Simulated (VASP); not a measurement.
# IrRu: geometry relaxation (part 1 of 4)

IrRu (interface cell, 8 atoms in the cell), computed with Kohn-Sham DFT of a periodic cell, r2SCAN with rVV10, VASP PAW PBE potentials, recommended (VASP 6.6.1).

The run did not end well. It belongs to a series of runs on one base structure; here: ladder = r2scan-rvv10.

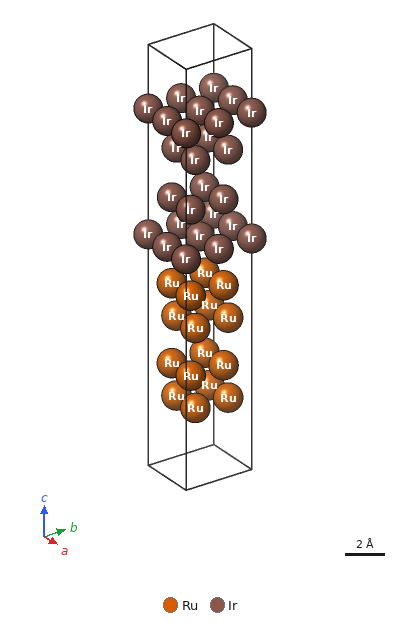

Fig. 1: The structure as given in the input (spheres-only view of the 2 × 2 repeat of the cell, with the vacuum cut short, seen slightly off an axis).

Outcome:

| quantity | value |
| --- | --- |
| outcome | ended with an error |
| hardware | 1 thread of Intel Xeon (Granite Rapids), 64 GiB of memory available, shared host |
| wall time | 87 min |

What went wrong:

The run ended with an error. Further notes kept with the run: WARNING: Sub-Space-Matrix is not hermitian in D.

INCAR:
```
ALGO     = Normal         # electronic algorithm
BPARAM   = 11.95        
CPARAM   = 0.0093       
DIPOL    = 0.5 0.5 0.497
EDIFF    = 1E-6           # SCF threshold, eV
EDIFFG   = -0.02          # ionic threshold
ENCUT    = 520            # plane-wave cutoff, eV
IBRION   = 2              # ionic algorithm
IDIPOL   = 3            
ISIF     = 2              # what is computed and relaxed
ISMEAR   = 1              # smearing method
IVDW_NL  = 2            
LASPH    = T              # aspherical terms in the spheres
LCHARG   = F              # write CHGCAR
LDIPOL   = T            
LMIXTAU  = T            
LREAL    = F              # projectors in reciprocal space
LUSE_VDW = T            
LWAVE    = F              # write WAVECAR
METAGGA  = R2SCAN         # meta-GGA
NELM     = 120            # most SCF steps
NSW      = 90             # ionic steps
PREC     = Accurate       # precision mode
SIGMA    = 0.1            # smearing width, eV
```

KPOINTS:
```
k-points
0
Gamma
  16 16 1
```

POSCAR:
```
IrRu
1.0
    2.6997849600      0.0000000000      0.0000000000
   -1.3498924800      2.3380823200      0.0000000000
    0.0000000000      0.0000000000     27.4644866300
Ru Ir
4 4
Selective dynamics
Direct
    0.3333330000      0.6666670000      0.2184639400  F F F
    0.6666670000      0.3333330000      0.2961180300  T T T
    0.3333330000      0.6666670000      0.3737721200  T T T
    0.6666670000      0.3333330000      0.4514262200  T T T
    0.0000000000      1.0000000000      0.5369912600  T T T
    0.6666670000      0.3333330000      0.6185074100  T T T
    0.3333340000      0.6666660000      0.7000199100  T T T
    0.0000000000      1.0000000000      0.7815360600  T T T
```

Command:
```bash
cat potpaw_PBE.64/Ru_pv/POTCAR potpaw_PBE.64/Ir/POTCAR > POTCAR
mpirun -np 1 vasp_std > vasp.out
```

OSZICAR:
```
N       E                     dE             d eps       ncg     rms          rms(c)
DAV:   1     0.893400712106E+03    0.89340E+03   -0.51815E+04  3764   0.171E+03
DAV:   2    -0.269084853817E+03   -0.11625E+04   -0.11233E+04  3363   0.541E+02
DAV:   3    -0.336017995632E+03   -0.66933E+02   -0.62909E+02  4429   0.128E+02
DAV:   4    -0.340016670832E+03   -0.39987E+01   -0.38139E+01  4345   0.263E+01
DAV:   5    -0.340245598218E+03   -0.22893E+00   -0.22165E+00  4688   0.542E+00    0.421E+01
DAV:   6    -0.149167424404E+04   -0.11514E+04   -0.10817E+04  6091   0.508E+02    0.931E+02
DAV:   7    -0.199787231918E+04   -0.50620E+03   -0.15053E+03  4680   0.189E+02    0.909E+02
DAV:   8    -0.524542172885E+03    0.14733E+04   -0.41927E+03  6096   0.185E+02    0.354E+02
DAV:   9    -0.374055267083E+03    0.15049E+03   -0.50073E+03  5184   0.170E+02    0.140E+02
DAV:  10    -0.476023141352E+03   -0.10197E+03   -0.86275E+02  4314   0.124E+02    0.833E+01
DAV:  11    -0.416494332519E+03    0.59529E+02   -0.31763E+02  4705   0.556E+01    0.431E+02
DAV:  12    -0.422668393739E+03   -0.61741E+01   -0.65050E+01  4721   0.219E+01    0.790E+02
DAV:  13    -0.413203880243E+03    0.94645E+01   -0.36280E+01  5008   0.171E+01    0.976E+02
DAV:  14    -0.485848255156E+03   -0.72644E+02   -0.90010E+01  4872   0.311E+01    0.133E+03
DAV:  15    -0.503214555416E+03   -0.17366E+02   -0.41611E+01  4688   0.173E+01    0.139E+03
DAV:  16    -0.972812048742E+03   -0.46960E+03   -0.14744E+03  5168   0.713E+01    0.141E+03
DAV:  17    -0.995005928418E+03   -0.22194E+02   -0.24361E+02  4443   0.487E+01    0.141E+03
DAV:  18    -0.694355597376E+03    0.30065E+03   -0.12035E+02  4464   0.326E+01    0.141E+03
DAV:  19    -0.749507936799E+03   -0.55152E+02   -0.27904E+01  4177   0.161E+01    0.141E+03
DAV:  20    -0.716793927387E+03    0.32714E+02   -0.40112E+00  4224   0.471E+00    0.141E+03
DAV:  21    -0.764597428521E+03   -0.47804E+02   -0.23093E+01  4184   0.124E+01    0.141E+03
DAV:  22    -0.327582192619E+03    0.43702E+03   -0.14128E+03  4705   0.693E+01    0.785E+01
DAV:  23    -0.507958764712E+03   -0.18038E+03   -0.31288E+02  4220   0.762E+01    0.992E+02
DAV:  24    -0.507134550774E+03    0.82421E+00   -0.22015E+01  4705   0.169E+01    0.994E+02
DAV:  25    -0.632815796473E+03   -0.12568E+03   -0.13070E+02  4705   0.223E+01    0.117E+03
DAV:  26    -0.497267648648E+03    0.13555E+03   -0.73737E+01  4640   0.233E+01    0.996E+02
DAV:  27    -0.501327342128E+03   -0.40597E+01   -0.57063E+01  4680   0.149E+01    0.998E+02
DAV:  28    -0.476891521941E+03    0.24436E+02   -0.26177E+01  4848   0.124E+01    0.999E+02
DAV:  29    -0.473627304386E+03    0.32642E+01   -0.63523E+00  5208   0.546E+00    0.999E+02
DAV:  30    -0.473829129113E+03   -0.20182E+00   -0.12305E+00  5625   0.182E+00    0.999E+02
DAV:  31    -0.473281131211E+03    0.54800E+00   -0.46129E-01  4856   0.101E+00    0.999E+02
DAV:  32    -0.540479502457E+03   -0.67198E+02   -0.87962E+01  5064   0.189E+01    0.122E+03
DAV:  33    -0.554996014098E+03   -0.14517E+02   -0.85502E+00  4832   0.688E+00    0.107E+03
DAV:  34    -0.609624013626E+03   -0.54628E+02   -0.29680E+01  4872   0.111E+01    0.142E+03
DAV:  35    -0.540857241718E+03    0.68767E+02   -0.75547E+01  4584   0.165E+01    0.110E+03
DAV:  36    -0.584803890803E+03   -0.43947E+02   -0.76169E+01  4796   0.134E+01    0.142E+03
DAV:  37    -0.543331718535E+03    0.41472E+02   -0.34537E+01  4576   0.119E+01    0.143E+03
DAV:  38    -0.551126225959E+03   -0.77945E+01   -0.38005E+00  4778   0.462E+00    0.143E+03
DAV:  39    -0.468639274325E+03    0.82487E+02   -0.13217E+02  4457   0.188E+01    0.143E+02
DAV:  40    -0.456626805183E+03    0.12012E+02   -0.13337E+01  4353   0.171E+01    0.993E+01
DAV:  41    -0.405552475004E+03    0.51074E+02   -0.39065E+01  4768   0.211E+01    0.677E+01
DAV:  42    -0.366461954207E+03    0.39091E+02   -0.12975E+02  4864   0.432E+01    0.116E+02
DAV:  43    -0.368859783446E+03   -0.23978E+01   -0.19000E+01  4883   0.169E+01    0.110E+02
DAV:  44    -0.360677864299E+03    0.81819E+01   -0.24575E+01  5112   0.203E+01    0.118E+02
DAV:  45    -0.361713154865E+03   -0.10353E+01   -0.12403E+01  4889   0.126E+01    0.121E+02
DAV:  46    -0.362059347148E+03   -0.34619E+00   -0.13121E+00  4417   0.473E+00    0.118E+02
DAV:  47    -0.364611346742E+03   -0.25520E+01   -0.12941E+00  5392   0.600E+00    0.125E+02
DAV:  48    -0.364374978959E+03    0.23637E+00   -0.21744E-01  4778   0.221E+00    0.125E+02
DAV:  49    -0.353840710979E+03    0.10534E+02   -0.59888E+00  4617   0.127E+01    0.104E+02
DAV:  50    -0.346182896197E+03    0.76578E+01   -0.31262E+00  4082   0.102E+01    0.880E+01
DAV:  51    -0.453574928678E+03   -0.10739E+03   -0.64288E+02  5402   0.112E+02    0.115E+02
DAV:  52    -0.476474844023E+03   -0.22900E+02   -0.87554E+01  3960   0.355E+01    0.152E+02
DAV:  53    -0.404330021602E+03    0.72145E+02   -0.61130E+01  4635   0.285E+01    0.988E+01
DAV:  54    -0.398400973261E+03    0.59290E+01   -0.30707E+00  4213   0.965E+00    0.922E+01
DAV:  55    -0.405845198369E+03   -0.74442E+01   -0.60132E+00  4406   0.144E+01    0.103E+02
DAV:  56    -0.419120394414E+03   -0.13275E+02   -0.81087E+00  4483   0.867E+00    0.118E+02
DAV:  57    -0.415072613694E+03    0.40478E+01   -0.48706E+00  4031   0.452E+00    0.117E+02
DAV:  58    -0.412800454970E+03    0.22722E+01   -0.88700E+01  4760   0.619E+00    0.109E+02
DAV:  59    -0.406668636204E+03    0.61318E+01   -0.36501E+01  4420   0.347E+00    0.106E+02
DAV:  60    -0.411202747393E+03   -0.45341E+01   -0.68813E+00  4374   0.765E+00    0.114E+02
DAV:  61    -0.342999789722E+03    0.68203E+02   -0.17526E+02  5229   0.503E+01    0.584E+01
DAV:  62    -0.340777116276E+03    0.22227E+01   -0.29746E+01  4269   0.183E+01    0.558E+01
DAV:  63    -0.489120276098E+03   -0.14834E+03   -0.15017E+03  5163   0.196E+01    0.655E+01
DAV:  64    -0.507666285922E+03   -0.18546E+02   -0.16536E+03  4264   0.122E+01    0.659E+01
DAV:  65    -0.528385470726E+03   -0.20719E+02   -0.15079E+03  4915   0.990E+00    0.754E+01
DAV:  66    -0.503181700287E+03    0.25204E+02   -0.15339E+03  4972   0.430E+01    0.114E+02
DAV:  67    -0.549618107251E+03   -0.46436E+02   -0.19629E+03  4770   0.251E+01    0.120E+02
DAV:  68    -0.420556133086E+04   -0.36559E+04   -0.38599E+04  4627   0.208E+01    0.129E+02
DAV:  69    -0.705363258659E+03    0.35002E+04   -0.37269E+03  5218   0.265E+01    0.128E+02
DAV:  70    -0.732536114362E+03   -0.27173E+02   -0.20529E+03  5220   0.333E+01    0.131E+02
DAV:  71    -0.454990998666E+04   -0.38174E+04   -0.42399E+04  4636   0.364E+01    0.126E+02
DAV:  72    -0.835726406424E+05   -0.79023E+05   -0.83257E+05  4484   0.260E+01    0.254E+02
DAV:  73    -0.184177681964E+04    0.81731E+05   -0.15359E+04  5346   0.672E+01    0.161E+02
DAV:  74    -0.950594657614E+03    0.89118E+03   -0.55880E+03  4869   0.535E+01    0.158E+02
DAV:  75    -0.201495186054E+04   -0.10644E+04   -0.16303E+04  4415   0.606E+01    0.212E+02
DAV:  76    -0.672300392714E+04   -0.47081E+04   -0.62375E+04  5225   0.793E+01    0.265E+02
DAV:  77    -0.605231823835E+05   -0.53800E+05   -0.60203E+05  4339   0.822E+01    0.420E+02
DAV:  78    -0.739880639533E+05   -0.13465E+05   -0.72592E+05  5113   0.123E+02    0.494E+02
DAV:  79    -0.526599496598E+05    0.21328E+05   -0.52246E+05  4957   0.146E+02    0.579E+02
DAV:  80    -0.277883192116E+06   -0.22522E+06   -0.27756E+06  5536   0.178E+02    0.604E+02
DAV:  81    -0.160126897724E+06    0.11776E+06   -0.15987E+06  5593   0.204E+02    0.659E+02
DAV:  82    -0.350815269586E+06   -0.19069E+06   -0.35055E+06  4687   0.201E+02    0.661E+02
DAV:  83    -0.197871138192E+06    0.15294E+06   -0.19737E+06  5439   0.201E+02    0.791E+02
DAV:  84    -0.235842775362E+06   -0.37972E+05   -0.23498E+06  4867   0.224E+02    0.707E+02
DAV:  85    -0.100381880146E+06    0.13546E+06   -0.92404E+05  4860   0.230E+02    0.907E+02
DAV:  86    -0.132414448278E+07   -0.12238E+07   -0.13210E+07  5500   0.316E+02    0.106E+03
DAV:  87    -0.131261487573E+07    0.11530E+05   -0.13122E+07  5305   0.325E+02    0.113E+03
DAV:  88    -0.454966187861E+06    0.85765E+06   -0.44713E+06  5069   0.329E+02    0.105E+03
DAV:  89    -0.881842264816E+06   -0.42688E+06   -0.88078E+06  5317   0.323E+02    0.858E+02
DAV:  90    -0.194073164339E+07   -0.10589E+07   -0.19187E+07  5244   0.300E+02    0.848E+02
DAV:  91    -0.879214632211E+06    0.10615E+07   -0.86470E+06  5188   0.320E+02    0.905E+02
DAV:  92    -0.972810616770E+06   -0.93596E+05   -0.96476E+06  5069   0.315E+02    0.105E+03
DAV:  93    -0.162183222133E+07   -0.64902E+06   -0.16213E+07  5148   0.336E+02    0.114E+03
DAV:  94    -0.641558835102E+06    0.98027E+06   -0.59649E+06  5536   0.359E+02    0.110E+03
DAV:  95    -0.986329602063E+06   -0.34477E+06   -0.82797E+06  5640   0.339E+02    0.123E+03
DAV:  96    -0.276870956037E+07   -0.17824E+07   -0.27673E+07  5271   0.398E+02    0.130E+03
DAV:  97    -0.967776331122E+06    0.18009E+07   -0.96654E+06  5004   0.408E+02    0.143E+03
DAV:  98    -0.392797510881E+06    0.57498E+06   -0.37632E+06  5335   0.404E+02    0.111E+03
DAV:  99    -0.313555669142E+06    0.79242E+05   -0.29311E+06  6009   0.362E+02    0.142E+03
DAV: 100    -0.113984880660E+07   -0.82629E+06   -0.11329E+07  5290   0.426E+02    0.163E+03
DAV: 101    -0.384327975557E+06    0.75552E+06   -0.38366E+06  5932   0.505E+02    0.186E+03
DAV: 102    -0.170209852460E+07   -0.13178E+07   -0.16987E+07  5194   0.548E+02    0.194E+03
DAV: 103    -0.915636526452E+06    0.78646E+06   -0.91129E+06  5599   0.533E+02    0.186E+03
DAV: 104    -0.182046283235E+07   -0.90483E+06   -0.18171E+07  5281   0.561E+02    0.183E+03
DAV: 105    -0.198241671799E+07   -0.16195E+06   -0.19585E+07  5654   0.531E+02    0.198E+03
DAV: 106    -0.101736048084E+07    0.96506E+06   -0.10155E+07  5624   0.594E+02    0.196E+03
DAV: 107    -0.345947784464E+07   -0.24421E+07   -0.34595E+07  5670   0.569E+02    0.210E+03
DAV: 108    -0.474018653034E+06    0.29855E+07   -0.47207E+06  5659   0.626E+02    0.209E+03
DAV: 109    -0.366598915409E+06    0.10742E+06   -0.36005E+06  5420   0.620E+02    0.194E+03
DAV: 110    -0.124186914059E+07   -0.87527E+06   -0.11643E+07  5585   0.610E+02    0.229E+03
DAV: 111    -0.133540514177E+07   -0.93536E+05   -0.13013E+07  5755   0.669E+02    0.246E+03
DAV: 112    -0.217618867194E+06    0.11178E+07   -0.21429E+06  5427   0.701E+02    0.218E+03
DAV: 113    -0.104857493403E+07   -0.83096E+06   -0.10466E+07  5519   0.666E+02    0.246E+03
DAV: 114    -0.723030712600E+06    0.32554E+06   -0.72120E+06  5736   0.731E+02    0.269E+03
DAV: 115    -0.192507093718E+07   -0.12020E+07   -0.19237E+07  5646   0.779E+02    0.268E+03
DAV: 116    -0.890766142551E+06    0.10343E+07   -0.88973E+06  5636   0.759E+02    0.272E+03
DAV: 117    -0.120068762863E+07   -0.30992E+06   -0.11986E+07  5932   0.785E+02    0.263E+03
DAV: 118    -0.569671226857E+06    0.63102E+06   -0.55365E+06  5769   0.810E+02    0.238E+03
DAV: 119    -0.103070416078E+07   -0.46103E+06   -0.10291E+07  5648   0.792E+02    0.194E+03
DAV: 120    -0.562386902884E+06    0.46832E+06   -0.55892E+06  5252   0.770E+02
   1 F= -.56238690E+06 E0= -.56238690E+06  d E =-.562387E+06
       N       E                     dE             d eps       ncg     rms          rms(c)
```

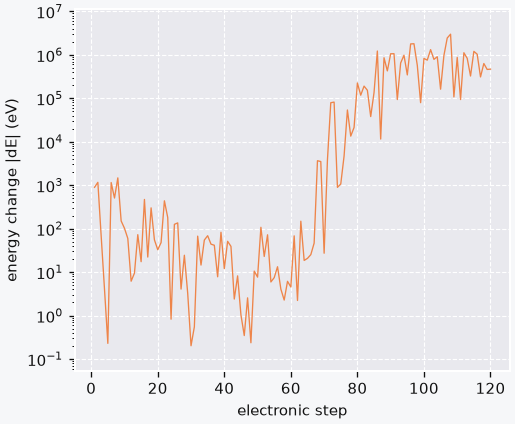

Fig. 2: Convergence of the self-consistent field: energy change |dE| against the electronic step. It takes 120 electronic steps. The density is held fixed in the first few steps, and dE rises again when its update begins.

Parts of OUTCAR:
```
BPARAM = 11.95
   EDIFF = 1E-6
   EDIFFG = -0.02
   ENCUT = 520
   IBRION = 2
   ISIF = 2
   ISMEAR = 1
   IVDW_NL = 2
   LASPH = T
   LREAL = F
   METAGGA = R2SCAN
   NELM = 120
   NSW = 90
   PREC = Accurate

 ion  position               nearest neighbor table
   1  0.333  0.667  0.218-   2 2.64   2 2.64   2 2.64
   2  0.667  0.333  0.296-   3 2.64   1 2.64   3 2.64   1 2.64   3 2.64   1 2.64
   3  0.333  0.667  0.374-   2 2.64   2 2.64   4 2.64   4 2.64   2 2.64   4 2.64
   4  0.667  0.333  0.451-   3 2.64   3 2.64   3 2.64   5 2.82   5 2.82   5 2.82
   5  0.000  0.000  0.537-   6 2.73   6 2.73   6 2.73   4 2.82   4 2.82   4 2.82
   6  0.667  0.333  0.619-   7 2.73   7 2.73   7 2.73   5 2.73   5 2.73   5 2.73
   7  0.333  0.667  0.700-   6 2.73   6 2.73   6 2.73   8 2.73   8 2.73   8 2.73
   8  0.000  0.000  0.782-   7 2.73   7 2.73   7 2.73

  LATTYP: Found a hexagonal cell.
 ALAT       =     2.6997849600
 C/A-ratio  =    10.1728422956

  Lattice vectors:

 A1 = (   2.6997849600,   0.0000000000,   0.0000000000)
 A2 = (  -1.3498924800,   2.3380823200,   0.0000000000)
 A3 = (   0.0000000000,   0.0000000000,  27.4644866300)

Analysis of symmetry for initial positions (statically):
=====================================================================
 Subroutine PRICEL returns:
 Original cell was already a primitive cell.

 Routine SETGRP: Setting up the symmetry group for a
 hexagonal supercell.

 Subroutine GETGRP returns: Found  6 space group operations
 (whereof  6 operations were pure point group operations)
 out of a pool of 24 trial point group operations.

The static configuration has the point symmetry C_3v.

Analysis of symmetry for dynamics (positions and initial velocities):
=====================================================================
 Subroutine PRICEL returns:
 Original cell was already a primitive cell.

 Routine SETGRP: Setting up the symmetry group for a
 hexagonal supercell.

 Subroutine GETGRP returns: Found  6 space group operations
 (whereof  6 operations were pure point group operations)
 out of a pool of 24 trial point group operations.

The dynamic configuration has the point symmetry C_3v.

Analysis of constrained symmetry for selective dynamics:
=====================================================================
 Subroutine PRICEL returns:
 Original cell was already a primitive cell.

 Routine SETGRP: Setting up the symmetry group for a
 hexagonal supercell.

 Subroutine GETGRP returns: Found  6 space group operations
 (whereof  6 operations were pure point group operations)
 out of a pool of 24 trial point group operations.

The constrained configuration has the point symmetry C_3v.

 Subroutine INISYM returns: Found  6 space group operations
 (whereof  6 operations are pure point group operations),
 and found     1 'primitive' translations

----------------------------------------------------------------------------------------

                                     Primitive cell

  volume of cell :     173.3646
```
